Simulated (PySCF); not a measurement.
# C₂H₅F₃P₂Si (SMILES FC(F)(F)/P=P/C[SiH3]): what the fields show

```yaml
atoms:
  - { symbol: F, position_ang: [3.8699, -1.2513, 0.3806] }
  - { symbol: C, position_ang: [2.9329, -0.3033, 0.2339] }
  - { symbol: F, position_ang: [3.2608, 0.3888, -0.8720] }
  - { symbol: F, position_ang: [3.0826, 0.5428, 1.2662] }
  - { symbol: P, position_ang: [1.2250, -1.0799, 0.0754] }
  - { symbol: P, position_ang: [0.2465, 0.5010, 0.8944] }
  - { symbol: C, position_ang: [-1.4934, -0.0686, 0.7243] }
  - { symbol: Si, position_ang: [-2.2395, 0.4221, -0.9777] }
  - { symbol: H, position_ang: [-2.0768, 0.4040, 1.5150] }
  - { symbol: H, position_ang: [-1.5657, -1.1474, 0.8506] }
  - { symbol: H, position_ang: [-2.0775, 1.8645, -1.1604] }
  - { symbol: H, position_ang: [-3.6543, 0.0515, -0.9423] }
  - { symbol: H, position_ang: [-1.5148, -0.3237, -2.0057] }
```

Geometry: GFN2-xTB.

All numbers below come from PySCF, PBE0/def2-SVPD, SCF density, gas phase.

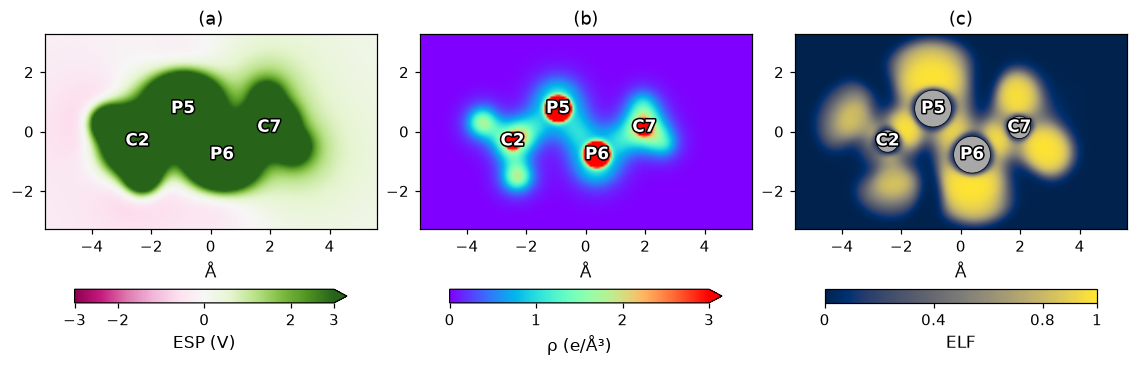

Figure 1. (a) molecular electrostatic potential; (b) total electron density; (c) electron localisation function on the plane of atoms C2, P5 and P6. Grey discs cover the atomic cores in the ELF map.

### Interpret the plot.

- Atoms in the plane: C and P.
- C–P (1.84 Å): ρ at the midpoint is about 1.1 e/Å³; the ELF peaks at about 0.95 between the atoms: localised, covalent bonding.
- P–P (2.03 Å): ρ at the midpoint is about 1 e/Å³; the ELF peaks at about 0.90 between the atoms; localised, covalent bonding.
- C–P (1.88 Å): ρ is about 1.1 e/Å³ halfway; the ELF peaks at about 1 between the atoms; a shared electron pair.
- The ELF also peaks beside P6, F4, F1 and P5, away from the bonds: lone-pair regions.
- In this plane, outside the dense part of the molecule, the potential is most negative (−0.6 V) near F4, which lies off the plane.

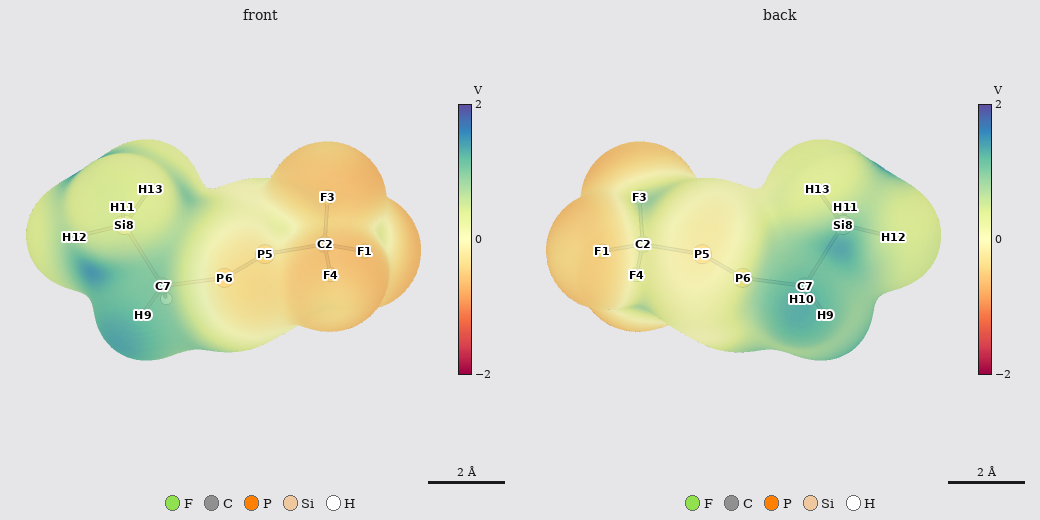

Figure 2. The molecular electrostatic potential painted on the density surface at 0.002 e/bohr³, seen from the front and from behind; the colour scale runs from red (negative) to blue (positive).

### Describe the electrostatic potential map.

The most negative region (about −0.7 V, or −16 kcal/mol for a unit charge) lies over F1, F3 and F4, the most positive (about +1.5 V, or +35 kcal/mol for a unit charge) over Si8.

### How polar is the molecule by this calculation?

Its dipole moment is 3.70 D.

The TDDFT PBE0/def2-SVPD run behind this (13 atoms in its input) took 42 s of wall time on one thread of Arm Neoverse V1, with a peak memory of 1 GiB. The host was shared with other jobs.
